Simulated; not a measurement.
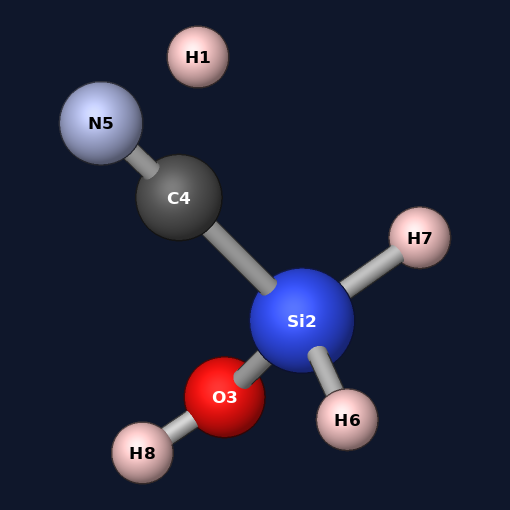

The questions are on Mulliken charges. The species is neutral and a spin doublet. The geometry was computed by an optimisation with PBE0-D4/def2-TZVP. No frequency run is at hand to confirm it as a minimum. Properties computed with UKS PBE0-D4/def2-TZVP.

Which atom carries the highest charge (most positive or least negative)?

Answer. Si2 (0.43 e).

And the lowest?

Answer. O3 (−0.50 e).

Give the Mulliken charges atom by atom.

```
atom  value (e)
  H1       0.01
 Si2       0.43
  O3      −0.50
  C4      −0.25
  N5      −0.02
  H6      −0.01
  H7       0.01
  H8       0.34
```

Mulliken values depend strongly on the basis set and can even reverse the polarity of a bond.

The PBE0-D4/def2-TZVP run behind this (8 atoms in its input) took 54 s on 4 threads of Arm Neoverse V1. The host was shared with other jobs. The program was a development build.
